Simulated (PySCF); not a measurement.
## Run report: C4H14BN, geometry relaxation (part 1 of 2)

- system: C4H14BN (B(NMe2Et)H3)
- method: PBE0-D3(BJ)/def2-SVP geometry optimisation, gas phase (PySCF 2.14.0)

It belongs to a series of runs on one base structure; here: donor: NH3 to NMe2Et.

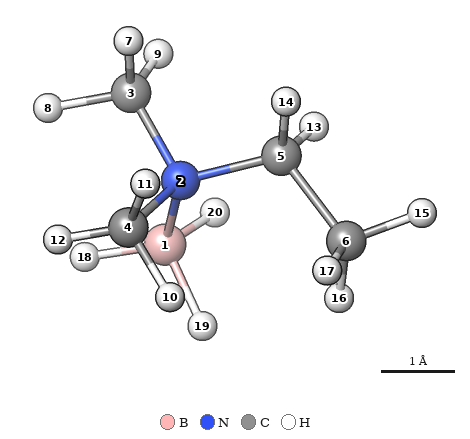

The structure as given in the input (ball-and-stick view, seen at a tilt; atoms are numbered from 1 in the order of the input).

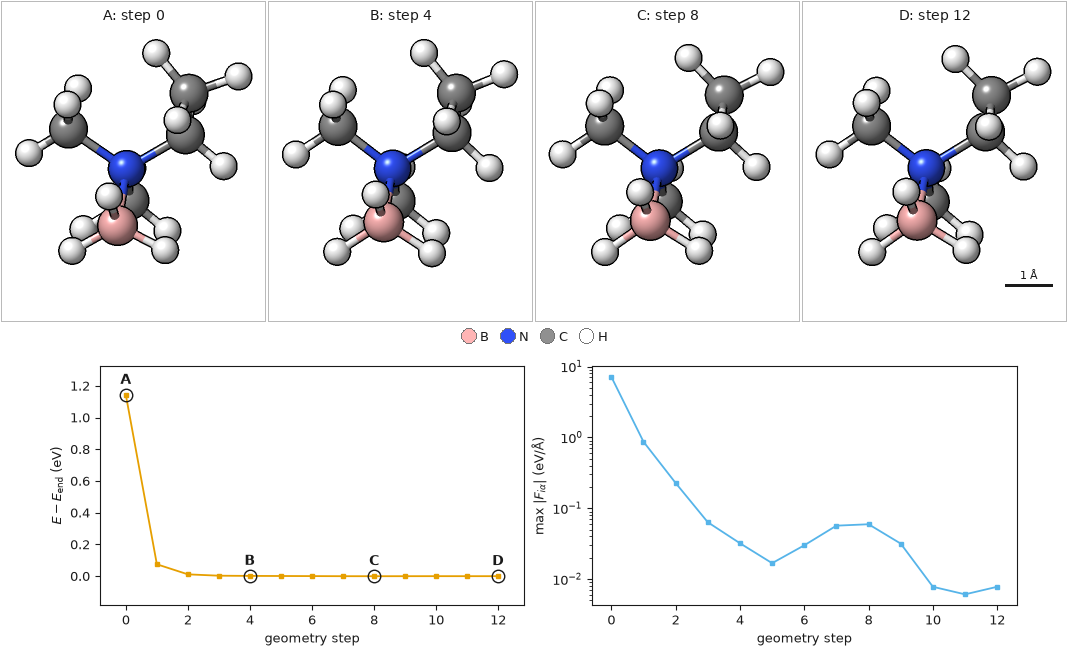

Frames of the relaxation (ball-and-stick view, seen at a tilt) above the curves, on which the letters mark them (steps are counted from 0).

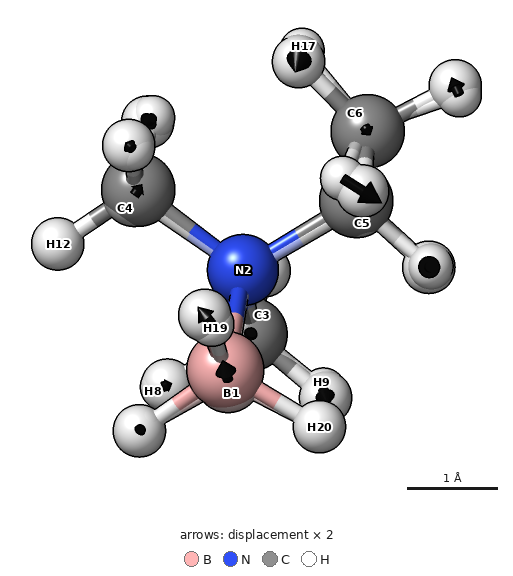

Start (faint) and end (solid) with the displacements as black arrows, magnified 2 times (ball-and-stick view, seen at a tilt). The two geometries are laid on each other by the best rigid fit. After 12 geometry steps the energy has fallen by 1.143 eV. Largest force component: 7.2 eV/Å at the start, 0.0078 eV/Å at the end. The largest move after the best rigid fit is that of H16, 0.27 Å. Largest moves by element: H 0.27 Å, B 0.14 Å, C 0.08 Å, N 0.04 Å. Among the contacts that change: C4–H12 1.002 → 1.097 Å, B1–H18 1.134 → 1.226 Å, C3–H8 1.185 → 1.096 Å, B1–H20 1.149 → 1.227 Å. Among the angles that change: H18–B1–H20 123.9° → 113.0°, H10–C4–H11 102.2° → 110.1°, H19–B1–H20 105.3° → 113.1°. (Atoms are counted from 1 in the order of the input.)

The input and output of the run follow.

The input:
```
{"job": {"xc": "PBE0", "basis": "def2-SVP", "d3": "d3bj", "grid": 1, "maxiter": 40, "shake": 0.03, "kind": "geom"}, "charge": 0, "multiplicity": 1}
B      0.501340    -0.175250    -1.629340
N      0.395910    -0.092840     0.006640
C      1.405750    -0.981840     0.459520
C      0.794600     1.278650     0.474800
C     -0.873920    -0.589800     0.523510
C     -2.092330     0.301600     0.225770
H      1.541840    -0.993970     1.580220
H      2.469670    -0.631420     0.072360
H      1.270260    -1.965480     0.178980
H     -0.035390     1.958040     0.094920
H      0.637510     1.313830     1.605260
H      1.699890     1.571840     0.159750
H     -1.107220    -1.534470     0.106500
H     -0.821780    -0.656240     1.668250
H     -2.990290    -0.277950     0.543500
H     -2.136870     0.509420    -0.813330
H     -2.051200     1.273280     0.750570
H      1.535130     0.176160    -1.934540
H     -0.325460     0.710300    -2.022350
H      0.044970    -1.179690    -1.951670
```

The first line tells a small driver script what to run in PySCF; the rest is the geometry in Å.

Launch command:
```bash
OMP_NUM_THREADS=1 python <driver script> task.json out
```

The program's output:
```
step   0  E = -239.94044162  max force = 0.139210
step   1  E = -239.97967747  max force = 0.016895
step   2  E = -239.98201071  max force = 0.004418
step   3  E = -239.98232321  max force = 0.001235
step   4  E = -239.98237146  max force = 0.000624
step   5  E = -239.98239371  max force = 0.000327
step   6  E = -239.98241533  max force = 0.000583
step   7  E = -239.98243850  max force = 0.001105
step   8  E = -239.98244342  max force = 0.001157
step   9  E = -239.98243708  max force = 0.000617
step  10  E = -239.98243146  max force = 0.000152
step  11  E = -239.98243494  max force = 0.000119
step  12  E = -239.98243330  max force = 0.000152
optimisation converged
```

Trajectory as extended XYZ (Å, eV, eV/Å), 13 frames, from step=0 to step=12:
```
20
Properties=species:S:1:pos:R:3:forces:R:3 step=0 energy=-6529.11198
B     0.5013   -0.1752   -1.6293   -3.0624   2.4097   0.5397
N     0.3959   -0.0928    0.0066    1.1725   0.6640  -0.4835
C     1.4058   -0.9818    0.4595    4.5637   1.8546   1.8621
C     0.7946    1.2787    0.4748   -7.1585  -0.9131   2.2035
C    -0.8739   -0.5898    0.5235   -1.4361   2.5101   2.0919
C    -2.0923    0.3016    0.2258    0.3295  -0.5852   1.3774
H     1.5418   -0.9940    1.5802   -0.4741   0.1895  -0.5659
H     2.4697   -0.6314    0.0724   -2.1497  -0.7511   0.4747
H     1.2703   -1.9655    0.1790   -0.5798  -2.4543  -1.0898
H    -0.0354    1.9580    0.0949    1.2708  -0.4362   0.1161
H     0.6375    1.3138    1.6053    0.7239  -0.0866  -1.0470
H     1.6999    1.5718    0.1598    3.7992   0.9075  -1.3911
H    -1.1072   -1.5345    0.1065    0.2763  -1.4541  -0.5509
H    -0.8218   -0.6562    1.6683    0.2556  -0.2420  -1.2387
H    -2.9903   -0.2779    0.5435    0.2943   0.5104  -0.1367
H    -2.1369    0.5094   -0.8133   -0.2271   0.1670  -1.4452
H    -2.0512    1.2733    0.7506   -0.1331  -0.2631   0.0931
H     1.5351    0.1762   -1.9345    2.2626   0.2807  -0.5313
H    -0.3255    0.7103   -2.0223    0.4844  -0.4089   0.1723
H     0.0450   -1.1797   -1.9517   -0.2121  -1.8989  -0.4505
20
Properties=species:S:1:pos:R:3:forces:R:3 step=1 energy=-6530.17964
B     0.4548   -0.1226   -1.6282   -0.8688   0.6642   0.0641
N     0.4102   -0.0861    0.0228    0.4770   0.1563  -0.4302
C     1.4595   -0.9972    0.4894    0.3561  -0.2232   0.5896
C     0.7120    1.2814    0.4851   -0.4880  -0.2503   0.1808
C    -0.8781   -0.5620    0.5456   -0.7461   0.2035   0.0980
C    -2.0905    0.3128    0.2277    0.4118  -0.1715  -0.0829
H     1.5325   -1.0024    1.5951   -0.2199   0.0224  -0.1004
H     2.4376   -0.6883    0.1116    0.0088   0.1316  -0.2524
H     1.2713   -2.0216    0.1435   -0.1376   0.0885  -0.0915
H    -0.0486    1.9707    0.1021    0.1565   0.0139  -0.2464
H     0.6460    1.3197    1.5845    0.3110  -0.0014   0.0693
H     1.7021    1.5508    0.1103    0.0651   0.1783   0.0627
H    -1.0309   -1.5589    0.1134    0.0214  -0.0728   0.0406
H    -0.7812   -0.6623    1.6416    0.0147  -0.0978   0.0148
H    -2.9929   -0.2287    0.5392   -0.0688   0.0260   0.0236
H    -2.1498    0.5172   -0.8511   -0.0301  -0.0614   0.0590
H    -2.0657    1.2737    0.7607   -0.0347  -0.0086   0.0493
H     1.5744    0.2271   -1.9330    0.3031  -0.1953  -0.0825
H    -0.3652    0.7218   -2.0187    0.2081  -0.1272   0.1050
H     0.0646   -1.2309   -1.9422    0.2601  -0.2752  -0.0704
20
Properties=species:S:1:pos:R:3:forces:R:3 step=2 energy=-6530.24313
B     0.4478   -0.1043   -1.6311   -0.2272   0.1194   0.1088
N     0.4106   -0.0794    0.0196    0.1066   0.1182  -0.1522
C     1.4570   -0.9948    0.4940   -0.0049  -0.1794   0.0764
C     0.7156    1.2826    0.4892   -0.0755  -0.0841   0.0267
C    -0.8906   -0.5608    0.5500   -0.1529  -0.0399  -0.0197
C    -2.0953    0.3002    0.2336    0.1129   0.0162  -0.0902
H     1.4965   -1.0023    1.5963   -0.0278  -0.0126  -0.0041
H     2.4244   -0.6758    0.0929    0.0303   0.0127  -0.0533
H     1.2373   -2.0059    0.1220    0.0457   0.0856   0.0320
H    -0.0248    1.9772    0.0839    0.0014   0.0724  -0.0881
H     0.6865    1.3270    1.5901    0.0849  -0.0119   0.0297
H     1.7095    1.5645    0.1164   -0.0782   0.0112   0.0456
H    -1.0335   -1.5645    0.1221    0.0398   0.0352   0.0207
H    -0.7857   -0.6726    1.6431    0.0206  -0.0251   0.0494
H    -3.0001   -0.2356    0.5516   -0.0327   0.0002   0.0118
H    -2.1637    0.4949   -0.8463   -0.0197  -0.0191   0.0535
H    -2.0761    1.2615    0.7667   -0.0105   0.0195  -0.0028
H     1.5957    0.2069   -1.9222    0.0311  -0.1220  -0.0445
H    -0.3501    0.7342   -2.0300    0.0060   0.0305   0.0316
H     0.1015   -1.2389   -1.9426    0.1501  -0.0270  -0.0312
20
Properties=species:S:1:pos:R:3:forces:R:3 step=3 energy=-6530.25163
B     0.4359   -0.0973   -1.6266   -0.0099  -0.0184   0.0635
N     0.4113   -0.0804    0.0205    0.0118   0.0282  -0.0429
C     1.4607   -0.9989    0.4950   -0.0486   0.0054  -0.0504
C     0.7068    1.2806    0.4946    0.0555   0.0167  -0.0029
C    -0.8928   -0.5623    0.5532    0.0133  -0.0529  -0.0035
C    -2.0888    0.3020    0.2260   -0.0461   0.0054   0.0016
H     1.4930   -1.0106    1.5965    0.0142  -0.0030   0.0111
H     2.4249   -0.6737    0.0872    0.0052  -0.0086   0.0200
H     1.2443   -2.0063    0.1169    0.0139   0.0260   0.0117
H    -0.0295    1.9802    0.0836    0.0168  -0.0182   0.0100
H     0.6950    1.3214    1.5966   -0.0081   0.0004  -0.0033
H     1.6982    1.5712    0.1232   -0.0358  -0.0112   0.0106
H    -1.0299   -1.5679    0.1297    0.0024   0.0204  -0.0040
H    -0.7853   -0.6744    1.6478   -0.0088   0.0150  -0.0041
H    -3.0003   -0.2218    0.5485   -0.0008   0.0026   0.0096
H    -2.1583    0.4843   -0.8546   -0.0020  -0.0107   0.0150
H    -2.0670    1.2698    0.7485    0.0045  -0.0020  -0.0126
H     1.5891    0.1948   -1.9271   -0.0231  -0.0345  -0.0152
H    -0.3619    0.7433   -2.0162    0.0054   0.0164  -0.0028
H     0.1172   -1.2399   -1.9441    0.0402   0.0230  -0.0114
20
Properties=species:S:1:pos:R:3:forces:R:3 step=4 energy=-6530.25295
B     0.4382   -0.0941   -1.6265    0.0004  -0.0111   0.0304
N     0.4112   -0.0772    0.0185   -0.0054  -0.0007  -0.0130
C     1.4578   -0.9980    0.4941   -0.0239   0.0088  -0.0227
C     0.7114    1.2814    0.4959    0.0321   0.0097   0.0012
C    -0.8941   -0.5602    0.5518    0.0216  -0.0213   0.0123
C    -2.0962    0.2977    0.2267   -0.0027   0.0014  -0.0026
H     1.4883   -1.0118    1.5959    0.0076  -0.0008   0.0029
H     2.4244   -0.6749    0.0905    0.0037   0.0016   0.0116
H     1.2422   -2.0040    0.1146    0.0016  -0.0021  -0.0004
H    -0.0203    1.9847    0.0848   -0.0112  -0.0024   0.0075
H     0.6996    1.3201    1.5980   -0.0152  -0.0002  -0.0032
H     1.7033    1.5688    0.1262   -0.0071  -0.0072  -0.0011
H    -1.0281   -1.5666    0.1309    0.0010   0.0051  -0.0080
H    -0.7841   -0.6684    1.6465   -0.0124   0.0061  -0.0036
H    -3.0038   -0.2274    0.5589    0.0099  -0.0010   0.0087
H    -2.1737    0.4719   -0.8540   -0.0033  -0.0029  -0.0085
H    -2.0754    1.2690    0.7420    0.0107   0.0059  -0.0100
H     1.5929    0.1876   -1.9288   -0.0091  -0.0047  -0.0020
H    -0.3541    0.7511   -2.0181   -0.0011   0.0069   0.0011
H     0.1229   -1.2355   -1.9485    0.0028   0.0090  -0.0005
```

The PBE0-D3(BJ)/def2-SVP geometry optimisation behind this (20 atoms in its input) needed 4.6 min of wall time on one thread of AMD EPYC, with a peak memory of 0.63 GiB. The host was shared with other jobs.
